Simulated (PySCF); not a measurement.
## Atomic calculation for Kr⁺

Kr⁺, configuration 1s2 2s2 2p6 3s2 3p6 3d10 4s1 4p5 4d1, multiplicity 4. Computed at this level: unrestricted HF, def2-TZVPPD, non-relativistic, point nucleus (PySCF).

Results in brief:

- outcome: converged
- total energy: −2750.4252 hartree
- kinetic energy: 2750.3693 hartree
- −E/T (1 by the virial theorem at the basis-set limit): 1.0000
- ⟨S²⟩: 3.754
- ⟨L²⟩: 7.31
- SCF iterations: 11
- hardware: 1 CPU thread, shared host
- CPU time: 2.5 s (integrals apart)

Remarks:

The driver held the occupations shell by shell, and empty s levels lie below the filled 4p. This is not the ground configuration of the species. ⟨L²⟩ departs from that of the intended term, so the determinant mixes terms. Caveats: unstable response matrix: no polarizability.

Input file:
```python
from pyscf import gto, scf, dft, mp, cc
import basis_set_exchange as bse
mol = gto.M(atom="Kr 0 0 0", charge=1, spin=3, symmetry="D2h",
            basis=gto.basis.parse(bse.get_basis("def2-TZVPPD", elements=["Kr"], fmt="nwchem")))
mf = scf.UHF(mol)
mf.irrep_nelec = {'Ag': (7, 5), 'B1g': (1, 1), 'B2g': (1, 1), 'B3g': (1, 1), 'B1u': (3, 2), 'B2u': (3, 3), 'B3u': (3, 3)}
mf.kernel()
```

The script is an equivalent of what the driver set up; the driver started from orbitals of its own, so the log can be shorter than this script's would be, and it computed the properties (radii, ⟨L²⟩, response) afterwards. It held the occupations shell by shell, which the script's counts by irreducible representation don't always enforce.

Log (extracts):
```
damping factor = 0
level_shift factor = 0
DIIS = <class 'pyscf.scf.diis.CDIIS'>
diis_start_cycle = 1
diis_space = 10
diis_damp = 0
SCF conv_tol = 1e-09
SCF conv_tol_grad = None
number electrons alpha = 19  beta = 16
cycle= 1 E= -2750.42824800127  delta_E= -0.00384  |g|= 0.0186  |ddm|= 0.078
cycle= 2 E= -2750.42896231791  delta_E= -0.000714  |g|= 0.00949  |ddm|= 0.0606
cycle= 3 E= -2750.42973096208  delta_E= -0.000769  |g|= 0.00941  |ddm|= 0.0787
cycle= 4 E= -2750.42906544053  delta_E= 0.000666  |g|= 0.00893  |ddm|= 0.0693
cycle= 5 E= -2750.42556422546  delta_E= 0.0035  |g|= 0.00849  |ddm|=  0.5
cycle= 6 E= -2750.42511555367  delta_E= 0.000449  |g|= 0.0103  |ddm|= 0.181
cycle= 7 E= -2750.42511218897  delta_E= 3.36e-06  |g|= 0.0109  |ddm|= 0.00734
cycle= 8 E= -2750.42510615167  delta_E= 6.04e-06  |g|= 0.00698  |ddm|= 0.141
cycle= 9 E= -2750.42515552339  delta_E= -4.94e-05  |g|= 0.000904  |ddm|= 0.0204
cycle= 10 E= -2750.42515605845  delta_E= -5.35e-07  |g|= 5.61e-05  |ddm|= 0.00663
cycle= 11 E= -2750.42515605907  delta_E= -6.21e-10  |g|= 2.39e-05  |ddm|= 0.000764
converged SCF energy = -2750.42515605907  <S^2> = 3.7540837  2S+1 = 4.0020413
```

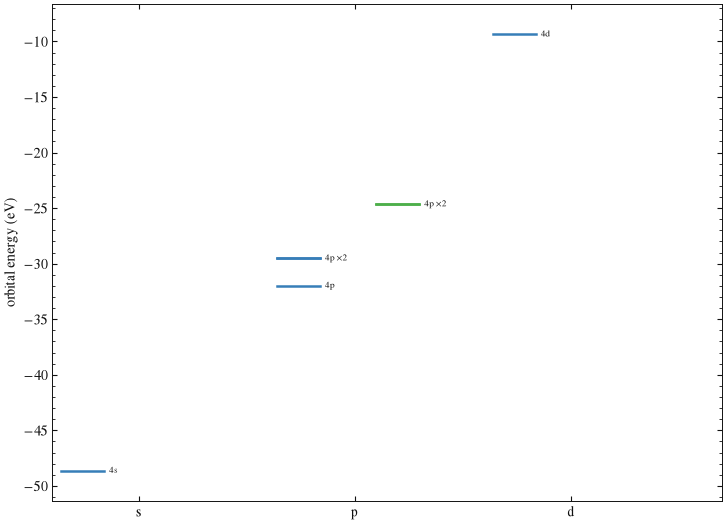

*Orbital energies of the mean field, from the top down to −48.6 eV, by angular momentum, α spin at the left of each column and β at the right; ×n counts the orbitals under one label. Empty levels that the record names by l alone aren't drawn.*

The highest filled orbital is 4d α at −9.35 eV, the lowest empty one s β at −28.8 eV.

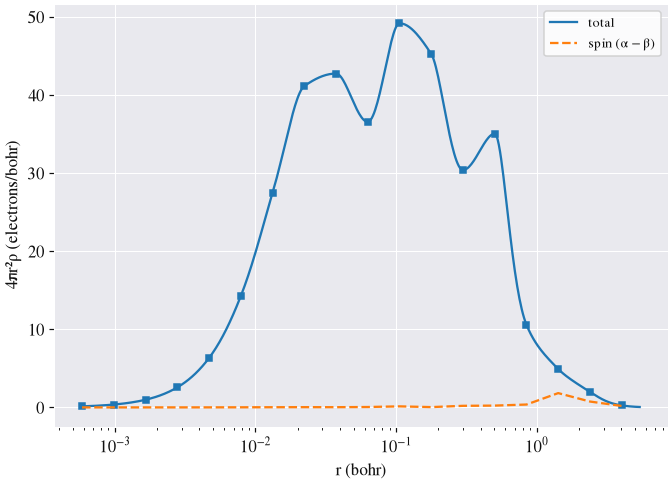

*Spherically averaged radial density 4πr²ρ of the mean field and its spin part; markers are the stored points, which are sparse, and the line is a monotone interpolation between them.*

The largest stored value is 49.2 electrons/bohr at r = 0.11 bohr. Root-mean-square radii of the shells: 3s 0.576, 3p 0.586, 3d 0.607, 4s 1.65, 4p 1.92, 4d 3.33 bohr.
